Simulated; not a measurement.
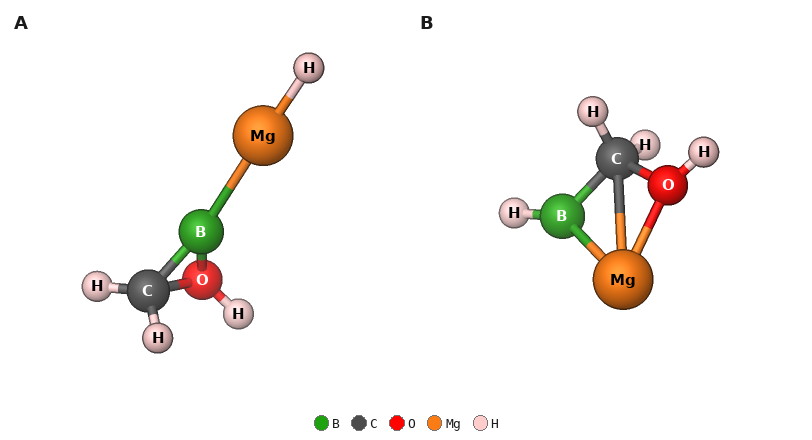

2 stationary structures of one formula. Charge +1, singlet. Geometries: PBE0-D4/def2-TZVP. Electronic energies: RHF-CCSD(T) (frozen core)/def2-TZVPP, without zero-point energy. No frequency run is at hand to confirm each as a minimum. Each is one conformer, not always the lowest.

Question: Which is lowest in energy, and by how much?

Answer: B is lowest (Cs); A lies 155.1 kJ/mol above it (C1).

Give E(B) − E(A) in kJ/mol at these levels too: PBE0-D4/def2-TZVP; B3LYP-D4/def2-TZVPP; ωB97M-V/def2-TZVPP; RHF-CCSD(T) (frozen core)/def2-TZVPP; PBE-D4/def2-TZVPP; PBE0-D4/def2-TZVPP; r2SCAN-D4/def2-TZVPP.

```
                               level  E(B) − E(A) (kJ/mol)
                   PBE0-D4/def2-TZVP                −161.2
                 B3LYP-D4/def2-TZVPP                −159.7
                  ωB97M-V/def2-TZVPP                −152.2
RHF-CCSD(T) (frozen core)/def2-TZVPP                −155.1
                   PBE-D4/def2-TZVPP                −162.4
                  PBE0-D4/def2-TZVPP                −161.1
                r2SCAN-D4/def2-TZVPP                −161.2
```

Timing: 14 timed runs behind this (inputs of 8 atoms) needed 0.95 to 18 s of wall time each (median 1.9 s), on 2 threads of Intel Xeon 6975P-C. Of these: PBE-D4/def2-TZVPP (2 runs), 0.95 to 1 s each; CCSD(T)/def2-TZVPP (2 runs), 17 to 18 s each. The times give a sense of scale, and aren't a controlled comparison. The hosts were shared with other jobs. The program was a development build.
